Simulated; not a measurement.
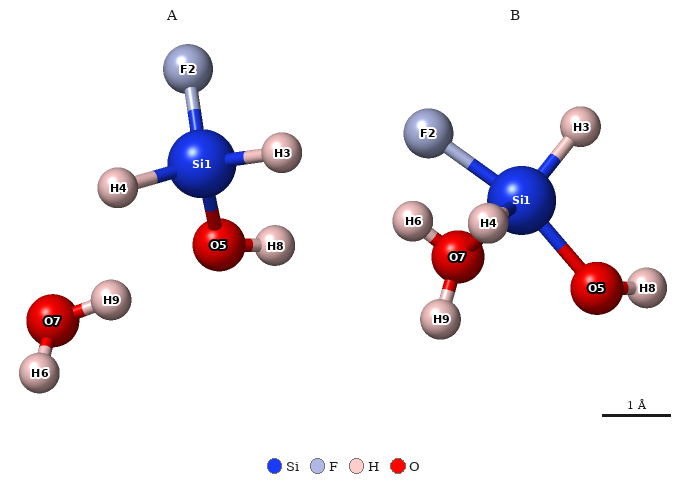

Two geometries of SiH$_{5}$O$_{2}$F (started from a transition state, displaced along its imaginary mode), drawn at one scale. One is the start of a relaxation, the other its converged end. Style: ball-and-stick. Shown at a tilt.

Theory: RKS PBE0-D4/def2-TZVP. Settings: force threshold 0.005 eV/Å; at most 200 steps.

> Which one is relaxed?

Structure A is the relaxed one. The largest move after the best rigid fit is that of H6, 2.29 Å. Largest moves by element: H 2.29 Å, F 1.79 Å, O 1.37 Å, Si 0.76 Å. Near-neighbour distances that change, for instance: Si1–H6 2.090 → 4.276 Å, Si1–O7 1.927 → 3.916 Å, Si1–F2 1.708 → 1.592 Å, H6–O7 0.865 → 0.959 Å. Bonds break: Si1–O7 (1.93 → 3.92 Å). Among the angles between lasting bonds that change: F2–Si1–O5 164.2° → 110.5°, F2–Si1–H4 88.8° → 109.0°, H3–Si1–H4 131.9° → 114.3°. Among other motions, groups turn about Si1–O5 by about 20°. After 37 accepted moves (42 points after the start) the energy has fallen by 1.402 eV. Largest force component: 6.2 eV/Å at the start, 0.0048 eV/Å at the end. The line search rejected the trial steps at points 13, 17, 23, 25, 31 of the run, counted from 0. The run took of the order of 4 core-minutes on a shared host.

Hardware: 3 threads of Intel Xeon at 2.3 GHz. The machine was shared with other jobs. The program was a development build.
